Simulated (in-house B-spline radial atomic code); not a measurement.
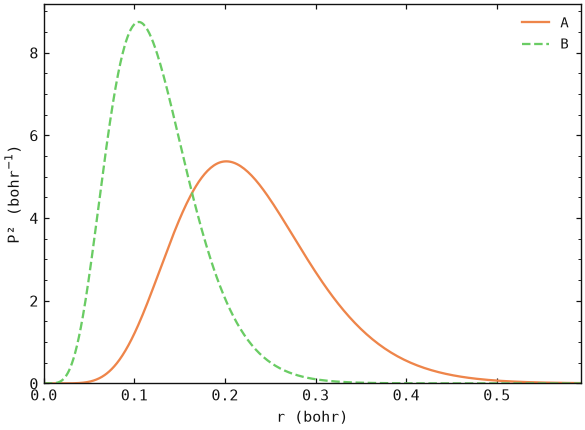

Am⁷⁵⁺ (Z = 95, 20 electrons) in the configuration [Ne] 3s2 3p5 3d2 4f1 (open shells shared over both j by 2j + 1). Method: Dirac-Hartree-Fock, average of configuration, Fermi nucleus, basis-set limit; computed with an in-house B-spline radial code.

The plot shows the radial probability densities P² (large components) of 4f7/2 and 3d5/2.

Question: Which curve belongs to which orbital?

Answer: A is 4f7/2; B is 3d5/2. 3d5/2: outer maximum at 0.105 bohr, ⟨r⟩ = 0.124 bohr, 0 nodes, eigenvalue −9578 eV; 4f7/2: outer maximum at 0.202 bohr, ⟨r⟩ = 0.228 bohr, 0 nodes, eigenvalue −5023 eV.

The run behind this took 0.89 s of wall time on one thread (processor not recorded).
